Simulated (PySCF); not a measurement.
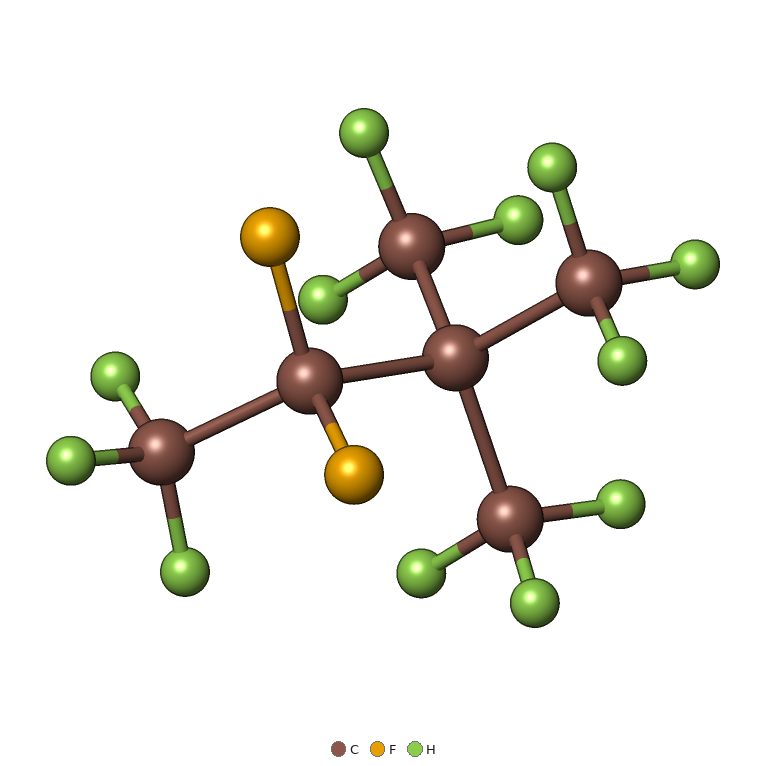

(Drawn from a calculation with PySCF.)

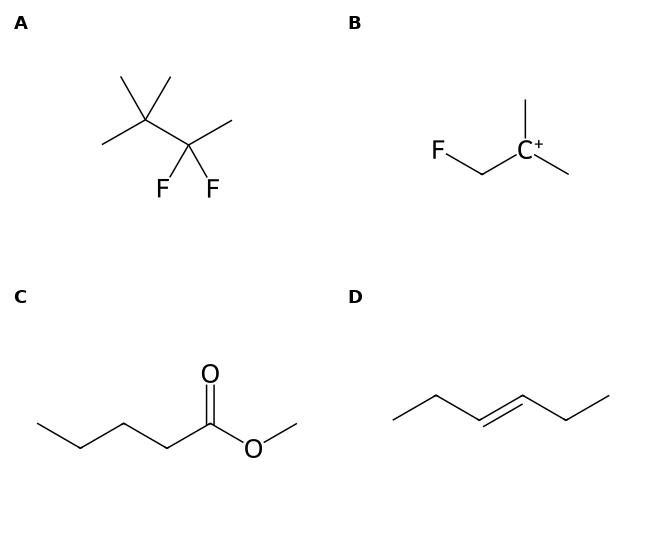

### Which structural formula matches the 3D model?

A, `CC(C)(C)C(C)(F)F`.

Time and hardware: 4 timed runs behind this (inputs of 13 to 20 atoms) took 15 s to 1.7 min of wall time each, on one thread (processor not recorded).
